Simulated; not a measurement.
# SrMgCdMoO6: complex band structure

Aim: relax a made-up compound, SrMgCdMoO6, and see how good a tunnel barrier it would be. It is built by putting Cd for part of the Sr in the Sr2MgMoO6 structure of space group Fm-3m, with the volume rescaled by atomic radii. The parent structure comes from the Materials Project.

Calculated with an electronic-structure code; PBE DFT, plane waves, PAW files, in the first sound run; inputs show where later runs differ.

The structure was built from a prototype and need not be the compound's stable phase.

## Step 1: The starting structure

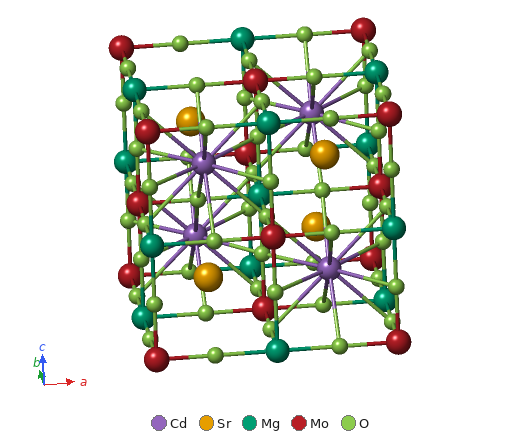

Start, viewed slightly off an axis; cadmium purple, strontium orange, magnesium teal, molybdenum red, oxygen green. This picture shows the conventional cell, with its axes. Some periodic images of atoms are drawn too.

## Step 2: Cell and atoms at rest

The substituted atoms don't fit the parent's cell, so cell and atoms relax together. A small smearing keeps the run stable in case the gap closes on the way.

input.yaml

```yaml
crystal:
  lattice:
    - [0.0, 3.8681611978, 3.8681611978]
    - [3.8681611978, 0.0, 3.8681611978]
    - [3.8681611978, 3.8681611978, 0.0]
  atoms:
    - { symbol: Cd, position: [0.25, 0.25, 0.25] }
    - { symbol: Sr, position: [0.75, 0.75, 0.75] }
    - { symbol: Mg, position: [0.5, 0.5, 0.5] }
    - { symbol: Mo, position: [0.0, 0.0, 0.0] }
    - { symbol: O, position: [0.757256, 0.242744, 0.242744] }
    - { symbol: O, position: [0.242744, 0.757256, 0.757256] }
    - { symbol: O, position: [0.242744, 0.757256, 0.242744] }
    - { symbol: O, position: [0.757256, 0.242744, 0.757256] }
    - { symbol: O, position: [0.242744, 0.242744, 0.757256] }
    - { symbol: O, position: [0.757256, 0.757256, 0.242744] }
kpoints:
  mp_grid: { grid: [6, 6, 6] }
scf:
  occupations: { method: gaussian, width: 0.03 }
hamiltonian:
  xc: pbe
output:
  forces: true
  stress: true
relax:
  f_tol: 0.02
  max_steps: 60
  cell: {}
```

Started as:

```
$ dft run input.yaml --threads 2 --pin off --max-ram 4096MiB --backend cpu --events-out ev --progress --plain --runs-dir out
```

Numbers of over 12 decimals in the logs are rounded to 6 here.

Output:

```text
Engine: dft, aarch64-unknown-linux-gnu
Pseudopotentials: kind: paw
Pseudopotential: Cd, paw, valence charge 20, recommended cutoff 420 eV (normal), Cd.paw
Pseudopotential: Sr, paw, valence charge 10, recommended cutoff 420 eV (normal), Sr.paw
Pseudopotential: Mg, paw, valence charge 10, recommended cutoff 420 eV (normal), Mg.paw
Pseudopotential: Mo, paw, valence charge 14, recommended cutoff 420 eV (normal), Mo.paw
Pseudopotential: O, paw, valence charge 6, recommended cutoff 420 eV (normal), O.paw
Functional definition: PBE
  parameter kappa = 0.804
  parameter beta = 0.066725
  exchange = pbe_x(kappa = kappa, mu = beta*pi^2/3)
  correlation = pbe_c(beta = beta)
Crystal: 10 atoms, lattice volume = 115.756 Å³
Basis set: ecut = 420 eV, 2229 PW (Γ), exchange–correlation on 80×80×80 points (8 copies of the dense FFT grid, shifted against one another)
Bands: 55, of which v1, the nominal top of the filled ones, is band 45 counted from 1 (44 counted from 0)
Symmetry: 24 space group operations
Space group: F-43m (ITA 216), of the structure as read, at distance tolerance 4.9e-5 Å
k-points: 16 of 216 (time reversal used)
Non-local potential: Cd, projectors of the file, l = 0: 3, l = 1: 2, l = 2: 2, l = 3: 1
Non-local potential: Sr, projectors of the file, l = 0: 3, l = 1: 2, l = 2: 2
Non-local potential: Mg, projectors of the file, l = 0: 3, l = 1: 2, l = 2: 1
Non-local potential: Mo, projectors of the file, l = 0: 3, l = 1: 2, l = 2: 2, l = 3: 1
Non-local potential: O, projectors of the file, l = 0: 2, l = 1: 2, l = 2: 1
PAW form: soft (Blöchl's): semilocal exchange-correlation on the pseudo side does not see the compensation charge
PAW one-centre angular grid: Cd, 590 points (default); XC on 64 Gauss nodes
PAW one-centre angular grid: Sr, 110 points (default); XC on 64 Gauss nodes
PAW one-centre angular grid: Mg, 110 points (default); XC on 64 Gauss nodes
PAW one-centre angular grid: Mo, 590 points (default); XC on 64 Gauss nodes
PAW one-centre angular grid: O, 110 points (default); XC on 64 Gauss nodes
Initial density: superposition of atomic densities (neutral atoms: chi_scale 0, normalization atom), corrected by the library's trained network
Initial wavefunctions: pseudopotential atomic-orbital guess
Functional: x = pbe(κ = 0.804, μ = 0.219515), c = pbe(β = 0.066725)
SCF iter   1: F=—  HF=-22088.825521 eV  |F-HF|=—  |Δ(HF+E_count)|=         —  Δρ=4.30e-3  dr2=1.86e-2  ethr=1.77e-3  ⟨swp⟩=8.3  Hψ=3728  notcnv=0  defer=7
preconditioner: auto → Resta (q_TF=auto, 2.616 Å⁻¹)  ε∞=5.5  [insulator: Δε(μ)=0.597 eV  Ē_g=12.962 eV  σ=0.030 eV  W_gap=1.00  n_scr=26 (ndim 8)  ℏωp=27.6 eV  f_vac=0.001  D(μ)=0.00/eV (n_scr^D=0)  ε∞_Penn≈5.5]
SCF iter   2: F=—  HF=-22088.822735 eV  |F-HF|=—  |Δ(HF+E_count)|=   2.79e-3  Δρ=2.06e-3  dr2=5.52e-3  ethr=2.07e-5  ⟨swp⟩=2.0  Hψ=1598  notcnv=0  defer=56
SCF iter   3: F=—  HF=-22088.821261 eV  |F-HF|=—  |Δ(HF+E_count)|=   1.47e-3  Δρ=5.21e-4  dr2=7.52e-4  ethr=6.13e-6  ⟨swp⟩=2.4  Hψ=1067  notcnv=0  defer=56
SCF iter   4: F=—  HF=-22088.821018 eV  |F-HF|=—  |Δ(HF+E_count)|=   2.43e-4  Δρ=1.92e-4  dr2=4.10e-5  ethr=8.36e-7  ⟨swp⟩=2.0  Hψ=1119  notcnv=0  defer=56
SCF iter   5: F=—  HF=-22088.821007 eV  |F-HF|=—  |Δ(HF+E_count)|=   1.08e-5  Δρ=2.40e-5  dr2=9.03e-7  ethr=4.55e-8  ⟨swp⟩=2.1  Hψ=1221  notcnv=0  defer=56
SCF iter   6: F=—  HF=-22088.821007 eV  |F-HF|=—  |Δ(HF+E_count)|=   1.84e-7  Δρ=7.08e-6  dr2=1.08e-7  ethr=1.11e-10  ⟨swp⟩=5.0  Hψ=3610  notcnv=0
SCF iter   7: F=-22088.821007 eV  HF=-22088.821007 eV  |F-HF|=5.47e-9  |Δ(HF+E_count)|=   2.04e-8  Δρ=2.39e-6  dr2=8.95e-9  ethr=1.11e-10  ⟨swp⟩=4.0  Hψ=2902  notcnv=0
SCF 1 converged in 7 iterations: F = -22088.821007 eV  dr2 = 8.95e-9
  greatest PAW one-centre occupation: 1.000 electrons in one spin orbital (limit 2), on the Cd atom at site 0 (counted from 0), in its partial waves of l = 1
relax step   1: F+E_penalty+E_count = -22088.82100690 eV  Δ(F+E_penalty+E_count) = +0.000e0 eV  max|allowed force component| = 8.440e-1 eV/Å  Δτ_max = 0.0000 Å  P = +11.864 GPa  Ω = 115.756 Å³  (7 SCF iters, dr2 threshold 1.00e-7 eV, accepted)
Crystal: 10 atoms, lattice volume = 121.856 Å³
Basis set: ecut = 420 eV, 2421 PW (Γ), exchange–correlation on 80×80×80 points (8 copies of the dense FFT grid, shifted against one another)
Initial density: handed on by an earlier stage of this run
Initial wavefunctions: those handed on with the density
iter 1 solved again at ethr=2.04e-4 eV; its pass at ethr=3.10e-3 eV (dr2=1.83e-1 eV) is discarded
SCF iter   1: F=—  HF=-22089.078327 eV  |F-HF|=—  |Δ(HF+E_count)|=         —  Δρ=1.14e-2  dr2=1.83e-1  ethr=2.04e-4  ⟨swp⟩=1.5  Hψ=3866  notcnv=0
preconditioner: auto → Resta (q_TF=auto, 2.594 Å⁻¹)  ε∞=5.6  [insulator: Δε(μ)=0.233 eV  Ē_g=12.489 eV  σ=0.030 eV  W_gap=1.00  n_scr=26 (ndim 8)  ℏωp=26.9 eV  f_vac=0.003  D(μ)=0.00/eV (n_scr^D=0)  ε∞_Penn≈5.6]
SCF iter   2: F=—  HF=-22089.052175 eV  |F-HF|=—  |Δ(HF+E_count)|=   2.62e-2  Δρ=5.04e-3  dr2=4.71e-2  ethr=2.04e-4  ⟨swp⟩=2.0  Hψ=1068  notcnv=0
SCF iter   3: F=—  HF=-22089.044944 eV  |F-HF|=—  |Δ(HF+E_count)|=   7.23e-3  Δρ=8.85e-4  dr2=1.78e-3  ethr=5.23e-5  ⟨swp⟩=2.0  Hψ=1313  notcnv=0  defer=1
SCF iter   4: F=—  HF=-22089.044706 eV  |F-HF|=—  |Δ(HF+E_count)|=   2.38e-4  Δρ=2.16e-4  dr2=1.04e-4  ethr=1.98e-6  ⟨swp⟩=2.2  Hψ=1288  notcnv=0  defer=1
SCF iter   5: F=—  HF=-22089.044721 eV  |F-HF|=—  |Δ(HF+E_count)|=   1.57e-5  Δρ=1.26e-4  dr2=1.70e-5  ethr=1.15e-7  ⟨swp⟩=2.0  Hψ=1541  notcnv=0  defer=1
SCF iter   6: F=-22089.044715 eV  HF=-22089.044716 eV  |F-HF|=5.80e-7  |Δ(HF+E_count)|=   5.45e-6  Δρ=2.19e-5  dr2=9.47e-7  ethr=1.11e-9  ⟨swp⟩=4.0  Hψ=3791  notcnv=0
SCF 2 converged in 6 iterations: F = -22089.044715 eV  dr2 = 9.47e-7
  greatest PAW one-centre occupation: 1.000 electrons in one spin orbital (limit 2), on the Cd atom at site 0 (counted from 0), in its partial waves of l = 0
relax step   2: F+E_penalty+E_count = -22089.04471522 eV  Δ(F+E_penalty+E_count) = -2.237e-1 eV  max|allowed force component| = 2.178e-1 eV/Å  Δτ_max = 0.0086 Å  P = +0.798 GPa  Ω = 121.856 Å³  energy of the carried Pulay correction = -2.319e-2 eV  (6 SCF iters, dr2 threshold 1.00e-6 eV, accepted)
Crystal: 10 atoms, lattice volume = 122.677 Å³
iter 1 solved again at ethr=2.94e-6 eV; its pass at ethr=3.10e-3 eV (dr2=2.65e-3 eV) is discarded
SCF iter   1: F=—  HF=-22089.049418 eV  |F-HF|=—  |Δ(HF+E_count)|=         —  Δρ=1.04e-3  dr2=2.56e-3  ethr=2.94e-6  ⟨swp⟩=2.1  Hψ=3385  notcnv=0
[...]
SCF iter   5: F=-22089.048922 eV  HF=-22089.048923 eV  |F-HF|=9.68e-8  |Δ(HF+E_count)|=   4.01e-7  Δρ=1.05e-5  dr2=1.67e-7  ethr=2.39e-9  ⟨swp⟩=2.8  Hψ=1690  notcnv=0
SCF iter   6: F=-22089.048923 eV  HF=-22089.048923 eV  |F-HF|=6.17e-9  |Δ(HF+E_count)|=   4.86e-8  Δρ=2.39e-6  dr2=9.05e-9  ethr=1.86e-10  ⟨swp⟩=2.5  Hψ=3201  notcnv=0
SCF 3 converged in 6 iterations: F = -22089.048923 eV  dr2 = 9.05e-9
relax step   3: F+E_penalty+E_count = -22089.04892250 eV  Δ(F+E_penalty+E_count) = -4.207e-3 eV  max|allowed force component| = 7.216e-2 eV/Å  Δτ_max = 0.0055 Å  P = +0.139 GPa  Ω = 122.677 Å³  energy of the carried Pulay correction = -2.622e-2 eV  (6 SCF iters, dr2 threshold 1.00e-6 eV, accepted)
[...]
relax step   4: F+E_penalty+E_count = -22089.04860921 eV  Δ(F+E_penalty+E_count) = +3.133e-4 eV  max|allowed force component| = 1.934e-3 eV/Å  Δτ_max = 0.0023 Å  P = -0.003 GPa  Ω = 122.936 Å³  energy of the carried Pulay correction = -2.717e-2 eV  (6 SCF iters, dr2 threshold 3.25e-7 eV, accepted)
[...]
relax step   5: F+E_penalty+E_count = -22089.08626078 eV  Δ(F+E_penalty+E_count) = -3.765e-2 eV  max|allowed force component| = 2.222e-3 eV/Å  Δτ_max = 0.0000 Å  P = +0.495 GPa  Ω = 122.936 Å³  stress off target by 4.95e-1 GPa  SCF on the basis re-selected at this cell (its energy is not comparable with the rows above)  (7 SCF iters)
[...]
relax step   6: F+E_penalty+E_count = -22089.08546296 eV  Δ(F+E_penalty+E_count) = +7.978e-4 eV  max|allowed force component| = 3.238e-3 eV/Å  Δτ_max = 0.0011 Å  P = +0.061 GPa  Ω = 123.339 Å³  energy of the carried Pulay correction = -1.492e-3 eV  (6 SCF iters, dr2 threshold 6.12e-7 eV, accepted)
[...]
relax step   7: F+E_penalty+E_count = -22089.08528976 eV  Δ(F+E_penalty+E_count) = +1.732e-4 eV  max|allowed force component| = 1.811e-4 eV/Å  Δτ_max = 0.0000 Å  P = -0.000 GPa  Ω = 123.388 Å³  energy of the carried Pulay correction = -1.674e-3 eV  (6 SCF iters, dr2 threshold 9.35e-9 eV, accepted)
iter 1 solved again at ethr=6.26e-7 eV; its pass at ethr=3.10e-3 eV (dr2=5.63e-4 eV) is discarded
SCF iter   1: F=—  HF=-22089.087106 eV  |F-HF|=—  |Δ(HF+E_count)|=         —  Δρ=4.22e-5  dr2=2.30e-7  ethr=6.26e-7  ⟨swp⟩=3.8  Hψ=5948  notcnv=0
eigensolver tolerance schedule: the retry pair's looser diagonalisation over-reported the residual by 2450.51 of it (diagonalisation noise at 0.98 of the residual, at the tolerance the schedule requests for it); recorded, not acted on — ethr = c·dr2/N_el stays at c = 1.0e-1
preconditioner: auto → Resta (q_TF=auto, 2.589 Å⁻¹)  ε∞=5.6  [insulator: Δε(μ)=0.302 eV  Ē_g=12.519 eV  σ=0.030 eV  W_gap=1.00  n_scr=26 (ndim 8)  ℏωp=26.7 eV  f_vac=0.002  D(μ)=0.00/eV (n_scr^D=0)  ε∞_Penn≈5.6]
SCF iter   2: F=—  HF=-22089.087153 eV  |F-HF|=—  |Δ(HF+E_count)|=   4.70e-5  Δρ=2.10e-5  dr2=4.82e-8  ethr=2.55e-10  ⟨swp⟩=3.5  Hψ=2132  notcnv=0
SCF iter   3: F=—  HF=-22089.087155 eV  |F-HF|=—  |Δ(HF+E_count)|=   2.08e-6  Δρ=3.53e-6  dr2=2.81e-9  ethr=5.36e-11  ⟨swp⟩=2.0  Hψ=1395  notcnv=0
iter 4 did not close the SCF: its close was put off for the readings that it lacked (scf_convergence_deferred on its scf_iter line)
SCF iter   4: F=-22089.087155 eV  HF=-22089.087155 eV  |F-HF|=7.28e-12  |Δ(HF+E_count)|=   4.23e-8  Δρ=4.32e-7  dr2=8.18e-11  ethr=3.12e-12  ⟨swp⟩=2.0  Hψ=1584  notcnv=0
iter 5 did not close the SCF: its close was put off for the readings that it lacked (scf_convergence_deferred on its scf_iter line)
SCF iter   5: F=-22089.087155 eV  HF=-22089.087155 eV  |F-HF|=3.27e-11  |Δ(HF+E_count)|=  1.09e-11  Δρ=9.51e-8  dr2=5.26e-12  ethr=1.00e-12  ⟨swp⟩=1.1  Hψ=885  notcnv=0
iter 6 did not close the SCF: its close was put off for the readings that it lacked (scf_convergence_deferred on its scf_iter line)
SCF iter   6: F=-22089.087155 eV  HF=-22089.087155 eV  |F-HF|=0.00e0  |Δ(HF+E_count)|=  3.27e-11  Δρ=2.17e-8  dr2=7.06e-13  ethr=1.00e-12  ⟨swp⟩=1.0  Hψ=880  notcnv=0
iter 7 did not close the SCF: its close was put off for the readings that it lacked (scf_convergence_deferred on its scf_iter line)
SCF iter   7: F=-22089.087155 eV  HF=-22089.087155 eV  |F-HF|=0.00e0  |Δ(HF+E_count)|=  7.28e-12  Δρ=6.08e-9  dr2=4.93e-14  ethr=1.00e-12  ⟨swp⟩=1.0  Hψ=880  notcnv=0
SCF iter   8: F=-22089.087155 eV  HF=-22089.087155 eV  |F-HF|=0.00e0  |Δ(HF+E_count)|=    0.00e0  Δρ=1.67e-9  dr2=4.37e-15  ethr=1.00e-12  ⟨swp⟩=2.0  Hψ=2232  notcnv=0
SCF 8 converged in 8 iterations: F = -22089.087155 eV  dr2 = 4.37e-15
relax step   8: F+E_penalty+E_count = -22089.08715497 eV  Δ(F+E_penalty+E_count) = -1.865e-3 eV  max|allowed force component| = 2.644e-4 eV/Å  Δτ_max = 0.0000 Å  P = +0.009 GPa  Ω = 123.388 Å³  stress off target by 8.55e-3 GPa  SCF on the basis re-selected at this cell (its energy is not comparable with the rows above)  (8 SCF iters)
basis re-selected at this cell: Δ(F+E_penalty+E_count) = -1.865e-3 eV, ΔP = +0.009 GPa vs the last step (what re-selecting the basis moved, of the pressure what is left beyond the Pulay correction that the steps carried, after the strain that the cell walked since its last selection, with what the two solves' SCF thresholds leave and, on support functions, any second-order correction that the steps lacked; it is no m [...]
SCF converged after 8 iterations
Free energy (F): -22089.087155 eV
Harris-Foulkes:  -22089.087155 eV  (|F-HF|=0.00e0)
Internal energy: -22089.087155 eV  (E = F + TS)
E sigma→0 (E₀):  -22089.087155 eV
Fermi energy:    9.676249 eV
--- Per-component energies (eV) ---
  E_band       = -957.984001
  E_kinetic    = 2316.492836
  E_local      = -8242.591825  (includes V_loc(G=0)·N_el)
  E_nonlocal   = 757.932698
  E_hartree    = 3195.998520
  E_xc         = -1006.002467
  E_vxc        = -1215.832279  (∫ρ·V_xc dr)
  E_paw        = -11219.034026  (= ΣΔE_a)
  E_vpaw       = -965.997006  (= ΣTr[D̂ρ^β])
  E_aug_tail   = 0.014536  (compensation charges beyond the density's cutoff)
  E_ewald      = -7891.897426
  E_smearing   = -0.000000  (= −TS)
  E_closure    = -0.000000  (closes the sum)
  Σ components = -22089.087155   (vs F -22089.087155, Δ=0.00e0)
--- Forces (eV/Å), atoms counted from 1 ---
  atom   1  Cd    -0.00000000     0.00000000     0.00000000
  atom   2  Sr     0.00000000     0.00000000     0.00000000
  atom   3  Mg     0.00000000     0.00000000     0.00000000
  atom   4  Mo     0.00000000     0.00000000    -0.00000000
  atom   5  O     -0.00026444     0.00000000    -0.00000000
  atom   6  O      0.00026444    -0.00000000    -0.00000000
  atom   7  O      0.00000000    -0.00026444    -0.00000000
  atom   8  O     -0.00000000     0.00026444     0.00000000
  atom   9  O      0.00000000    -0.00000000    -0.00026444
  atom  10  O     -0.00000000    -0.00000000     0.00026444
  max |Σ_I F_I| component: 3.39e-17 eV/Å
--- Stress (GPa, compression-positive) ---
        0.008550      -0.000000      -0.000000
       -0.000000       0.008550       0.000000
       -0.000000      -0.000000       0.008550
  P = ⅓ Tr σ = 0.0085 GPa (0.085 kbar)
--- Relaxed structure (6 steps of the walk, 6 accepted, 2 SCFs on fresh bases) ---
  F+E_penalty+E_count = -22089.08715497 eV   max|allowed force component| = 2.644e-4 eV/Å   (the final SCF, on the basis selected at the relaxed cell)
  cell:  # Å, volume = 123.3877 Å³
    - [0, 3.951366, 3.951366]
    - [3.951366, 0, 3.951366]
    - [3.951366, 3.951366, 0]
  atoms:
    - { symbol: Cd, position: [0.25, 0.25, 0.25] }
    - { symbol: Sr, position: [0.75, 0.75, 0.75] }
    - { symbol: Mg, position: [0.5, 0.5, 0.5] }
    - { symbol: Mo, position: [0, 0, 0] }
    - { symbol: O, position: [0.757301, 0.242699, 0.242699] }
    - { symbol: O, position: [0.242699, 0.757301, 0.757301] }
    - { symbol: O, position: [0.242699, 0.757301, 0.242699] }
    - { symbol: O, position: [0.757301, 0.242699, 0.757301] }
    - { symbol: O, position: [0.242699, 0.242699, 0.757301] }
    - { symbol: O, position: [0.757301, 0.757301, 0.242699] }
```

It took 35 s on 2 threads of Arm Neoverse V2, shared host; peak memory 0.44 GiB.

Step by step:

```csv
step,energy less that of the first step (eV),largest force component (eV/Å),pressure (GPa),volume (Å³)
1,0.0000,0.8440,11.86,115.76
2,-0.2237,0.2178,0.80,121.86
3,-0.2279,0.0722,0.14,122.68
4,-0.2276,0.0019,0.00,122.94
5*,-0.2653,0.0022,0.49,122.94
6,-0.2645,0.0032,0.06,123.34
7,-0.2643,0.0002,0.00,123.39
8*,-0.2661,0.0003,0.01,123.39
```

Relaxation steps marked * repeat the geometry before them on a plane-wave basis chosen anew for their cell, so energy and pressure can jump there.

Forces are held to the 24 operations that the run works with; a distortion that breaks them can't arise in this run.

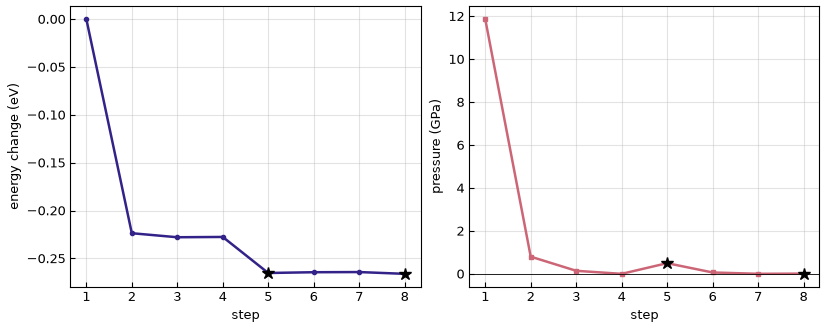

Energy and pressure along the relaxation. Stars mark steps on a basis chosen anew.

```csv
"conventional cell, symmetrised",before,after,change
a (Å),7.736,7.903,+2.2 %
b (Å),7.736,7.903,+2.2 %
c (Å),7.736,7.903,+2.2 %
volume (Å³/atom),11.58,12.34,+6.6 %
```

The relaxed structure:

```cif
data_structure
_symmetry_space_group_name_H-M 'P 1'
_symmetry_Int_Tables_number 1
_cell_length_a 5.5881
_cell_length_b 5.5881
_cell_length_c 5.5881
_cell_angle_alpha 60.000
_cell_angle_beta 60.000
_cell_angle_gamma 60.000
_cell_volume 123.39
loop_
_atom_site_label
_atom_site_type_symbol
_atom_site_fract_x
_atom_site_fract_y
_atom_site_fract_z
_atom_site_occupancy
Cd1 Cd 0.25000 0.25000 0.25000 1
Sr2 Sr 0.75000 0.75000 0.75000 1
Mg3 Mg 0.50000 0.50000 0.50000 1
Mo4 Mo 0.00000 0.00000 0.00000 1
O5 O 0.75730 0.24270 0.24270 1
O6 O 0.24270 0.75730 0.75730 1
O7 O 0.24270 0.75730 0.24270 1
O8 O 0.75730 0.24270 0.75730 1
O9 O 0.24270 0.24270 0.75730 1
O10 O 0.75730 0.75730 0.24270 1
```

Numbers from this step:

* free energy: -22089.0872 eV
* Fermi energy: 9.676 eV
* pressure: 0.008550 GPa

The largest force component on a free atom ends at 2.6e-4 eV/Å.

(Continued in part 2 of 4.)

[Logs are printed without paths, hosts, clocks, repeated set-up lines and the standing remarks that a program may print on its own settings, such as how far it seeks lower states.]

[Hosts, paths, dates, database ids (printed as entryN), source tags and the programs' standing remarks are cut or masked in the printed files.]
